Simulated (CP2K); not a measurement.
**CHClNSi (SMILES N#C[SiH]Cl) at AM1**

What is the vertical electron affinity of CHClNSi at AM1? The job is set up through an ASE script.

The calculation is run with CP2K 2026.2.

1 further run of the same task is left out (set aside as unsound or not needed).

### Step 1. The system as given

CHClNSi: 5 atoms, total charge 0, spin state doublet. SMILES: `N#C[SiH]Cl`. The coordinates come from a PBE0-D4/def2-TZVP relaxation.

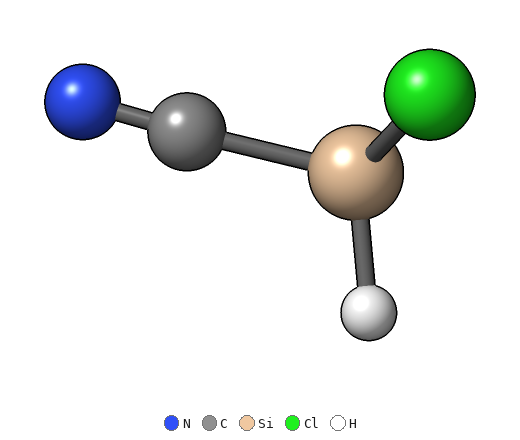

Viewed from a chosen angle; nitrogen blue, carbon grey, silicon light orange, chlorine green, hydrogen white.

### Step 2. Energy and forces at AM1

The input, molecule.xyz:

```xyz
5

N     -1.370200     0.130500    -1.827500
C     -0.756100     0.007500    -0.858000
Si     0.105400    -0.310100     0.730000
Cl     2.040100    -0.810700     0.347000
H      0.030700     0.909000     1.567100
```

The input, calc.py:

```python
import numpy as np
from ase.io import read
from ase.calculators.cp2k import CP2K

atoms = read("molecule.xyz")
atoms.set_cell([19.4, 17.7, 19.4])
atoms.center()
inp = """
&FORCE_EVAL
  METHOD Quickstep
  &DFT
    MULTIPLICITY 2
    UNRESTRICTED_KOHN_SHAM T
    &QS
      METHOD AM1
      EPS_DEFAULT 1.0E-10
      &SE
        &COULOMB
          CUTOFF [angstrom] 50
          RC_RANGE [angstrom] 0
        &END COULOMB
        &EXCHANGE
          CUTOFF [angstrom] 50
          RC_RANGE [angstrom] 0
        &END EXCHANGE
      &END SE
    &END QS
    &POISSON
      PERIODIC NONE
      POISSON_SOLVER ANALYTIC
    &END POISSON
    &SCF
      SCF_GUESS ATOMIC
      EPS_SCF 1.0E-06
      MAX_SCF 100
      ADDED_MOS 8
      &DIAGONALIZATION
        ALGORITHM STANDARD
      &END DIAGONALIZATION
      &MIXING
        METHOD DIRECT_P_MIXING
        ALPHA 0.4
      &END MIXING
    &END SCF
    &PRINT
      &MOMENTS
        PERIODIC F
        REFERENCE COM
        MAX_MOMENT 1
      &END MOMENTS
      &MO ON
        ENERGIES T
        OCCUPATION_NUMBERS T
        NDIGITS 6
        &EACH
          QS_SCF 0
        &END EACH
        ADD_LAST NUMERIC
      &END MO
      &HIRSHFELD OFF
      &END HIRSHFELD
    &END PRINT
  &END DFT
  ! structure
  &SUBSYS
  &END SUBSYS
&END FORCE_EVAL
"""
cp2k = CP2K(command="cp2k.psmp -s", label="run", inp=inp, basis_set=None, basis_set_file=None, potential_file=None, pseudo_potential=None, xc=None, cutoff=None, max_scf=None, charge=None, uks=False,
            force_eval_method=None, print_level="LOW", poisson_solver=None, stress_tensor=False)
atoms.calc = cp2k
print("E / eV:", round(atoms.get_potential_energy(), 6))
forces = atoms.get_forces()
print(np.array2string(forces, precision=5, suppress_small=True))
print("largest force / (eV/A): %.4f" % np.linalg.norm(forces, axis=1).max())
```

Started as:

```
$ OMP_NUM_THREADS=1 python calc.py
```

The log of the run:

```text
E / eV: -806.820444
[[-0.66338  0.27019 -1.26809]
 [ 1.37253 -0.73753  3.03119]
 [-0.59445  0.99341 -1.71032]
 [-0.03676 -0.10401  0.10055]
 [-0.07796 -0.42206 -0.15333]]
largest force / (eV/A): 3.4082
```

run.out:

```text
CP2K| version string:                                       CP2K version 2026.2
 CP2K| Input file name                                                   run.inp

 GLOBAL| Basis set file name                                           BASIS_SET
 GLOBAL| Potential file name                                           POTENTIAL
 GLOBAL| Coordinate file name                                      __STD_INPUT__
 GLOBAL| Method name                                                        CP2K
 GLOBAL| Project name                                                        run
 GLOBAL| Run type                                                   ENERGY_FORCE
 GLOBAL| FFT library                                                       FFTW3
 GLOBAL| Diagonalization library                                       ScaLAPACK
 GLOBAL| Global print level                                                  LOW
 GLOBAL| Total number of message passing processes                             1
 GLOBAL| Number of threads for this process                                    1
 GLOBAL| CPU model name                                                  UNKNOWN

 GENERATE|  Preliminary Number of Bonds generated:                             0
 GENERATE|  Achieved consistency in connectivity generation.

[... 3 lines left out ...]
 *** WARNING in qs_kind_types.F:2264 :: Information provided in the input ***
[... 5 lines left out ...]
 *** WARNING in qs_kind_types.F:2264 :: Information provided in the input ***
[... 17 lines left out ...]
 *** WARNING in qs_environment.F:2191 :: More ADDED_MOs requested for beta ***
[... 5 lines left out ...]
 *** warning.                                                              ***
[... 74 lines left out ...]
  *** SCF run converged in    21 steps ***
[... 9 lines left out ...]
  Heat of formation [kcal/mol]:                               -10.90662284439032
[... 26 lines left out ...]
 SE_DIPOLE| Moment [a.u.]           0.09263175       0.11843805      -0.98324466
[... 1 line left out ...]
 SE_DIPOLE| Derivative [a.u.]       0.00000000       0.00000000       0.00000000
[... 27 lines left out ...]
 -------------------------------------------------------------------------------
```

Wall time 1.4 s (1 thread of Arm Neoverse N1, shared host); peak memory 0.14 GiB.

### Step 3. The singlet anion at the same level

molecule.xyz is that of step 2.

The input, job.py:

```python
import numpy as np
from ase.io import read
from ase.calculators.cp2k import CP2K

atoms = read("molecule.xyz")
atoms.set_cell([19.4, 17.7, 19.4])
atoms.center()
template = """
&FORCE_EVAL
  METHOD Quickstep
  &DFT
    CHARGE -1
    MULTIPLICITY 1
    &QS
      METHOD AM1
      EPS_DEFAULT 1.0E-10
      &SE
        &COULOMB
          CUTOFF [angstrom] 50
          RC_RANGE [angstrom] 0
        &END COULOMB
        &EXCHANGE
          CUTOFF [angstrom] 50
          RC_RANGE [angstrom] 0
        &END EXCHANGE
      &END SE
    &END QS
    # isolated system
    &POISSON
      PERIODIC NONE
      POISSON_SOLVER ANALYTIC
    &END POISSON
    # SCF settings
    &SCF
      SCF_GUESS ATOMIC
      EPS_SCF 1.0E-06
      MAX_SCF 150
      ADDED_MOS 4
      &DIAGONALIZATION
        ALGORITHM STANDARD
      &END DIAGONALIZATION
      &MIXING
        METHOD DIRECT_P_MIXING
        ALPHA 0.4
      &END MIXING
    &END SCF
    # extra output
    &PRINT
      &MOMENTS
        PERIODIC F
        REFERENCE COM
        MAX_MOMENT 1
      &END MOMENTS
      &MO ON
        ENERGIES T
        OCCUPATION_NUMBERS T
        NDIGITS 6
        &EACH
          QS_SCF 0
        &END EACH
        ADD_LAST NUMERIC
      &END MO
      &HIRSHFELD OFF
      &END HIRSHFELD
    &END PRINT
  &END DFT
  # atoms, cell and kinds
  &SUBSYS
  &END SUBSYS
&END FORCE_EVAL
"""
calc = CP2K(command="cp2k.psmp -s", label="job", inp=template, basis_set=None, basis_set_file=None, potential_file=None, pseudo_potential=None, xc=None, cutoff=None, max_scf=None, charge=None, uks=False,
            force_eval_method=None, print_level="LOW", poisson_solver=None, stress_tensor=False)
atoms.calc = calc
e = atoms.get_potential_energy()
f = atoms.get_forces()
print(f"energy = {e:.6f} eV")
print("forces (eV/angstrom):")
for s, v in zip(atoms.get_chemical_symbols(), f):
    print(f"{s:2s} {v[0]:10.5f} {v[1]:10.5f} {v[2]:10.5f}")
```

Started as:

```
$ OMP_NUM_THREADS=1 python job.py
```

The log of the run:

```text
energy = -808.806855 eV
forces (eV/angstrom):
N    -0.94259    0.29944   -1.64116
C     1.51445   -0.66970    3.06832
Si   -1.21513    0.87180   -1.31515
Cl    0.69047   -0.25384   -0.04227
H    -0.04720   -0.24770   -0.06974
```

job.out:

```text
CP2K| version string:                                       CP2K version 2026.2
 CP2K| Input file name                                                   job.inp

 GLOBAL| Basis set file name                                           BASIS_SET
 GLOBAL| Potential file name                                           POTENTIAL
 GLOBAL| Coordinate file name                                      __STD_INPUT__
 GLOBAL| Method name                                                        CP2K
 GLOBAL| Project name                                                        job
 GLOBAL| Run type                                                   ENERGY_FORCE
 GLOBAL| FFT library                                                       FFTW3
 GLOBAL| Diagonalization library                                       ScaLAPACK
 GLOBAL| Global print level                                                  LOW
 GLOBAL| Total number of message passing processes                             1
 GLOBAL| Number of threads for this process                                    1
 GLOBAL| CPU model name                                                  UNKNOWN

 GENERATE|  Preliminary Number of Bonds generated:                             0
 GENERATE|  Achieved consistency in connectivity generation.

 *** WARNING in qs_kind_types.F:2264 :: Information provided in the input ***
[... 5 lines left out ...]
 *** WARNING in qs_kind_types.F:2264 :: Information provided in the input ***
[... 5 lines left out ...]
 *** WARNING in qs_kind_types.F:2264 :: Information provided in the input ***
[... 79 lines left out ...]
  *** SCF run converged in    21 steps ***
[... 9 lines left out ...]
  Heat of formation [kcal/mol]:                               -56.71434589746004
[... 14 lines left out ...]
 SE_DIPOLE| Moment [a.u.]          -1.05012276      -0.15471568       0.07923273
[... 1 line left out ...]
 SE_DIPOLE| Derivative [a.u.]       0.00000000       0.00000000       0.00000000
[... 27 lines left out ...]
 -------------------------------------------------------------------------------
```

Wall time 1.4 s (1 thread of Arm Neoverse N1, shared host); peak memory 0.14 GiB.

### Step 4. Summary of results

Level: AM1.

| quantity | value |
| --- | --- |
| doublet CHClNSi: total energy | -29.65011 Eh |
| doublet CHClNSi: dipole moment | 2.53 D |
| doublet CHClNSi: HOMO energy (highest over α and β) | -9.75 eV |
| doublet CHClNSi: LUMO energy (lowest over α and β) | -1.72 eV |
| doublet CHClNSi: heat of formation | -10.9 kcal/mol |
| singlet anion: total energy | -29.72311 Eh |
| singlet anion: HOMO energy | -2.34 eV |
| singlet anion: LUMO energy | 5.13 eV |
| singlet anion: HOMO–LUMO gap | 7.47 eV |
| singlet anion: heat of formation | -56.7 kcal/mol |
| vertical electron affinity (to the singlet anion) | 1.986 eV |

What this shows: At fixed nuclei the extra electron is bound by 1.99 eV (192 kJ/mol). A minimal valence basis can't be trusted even for the sign of an electron affinity.
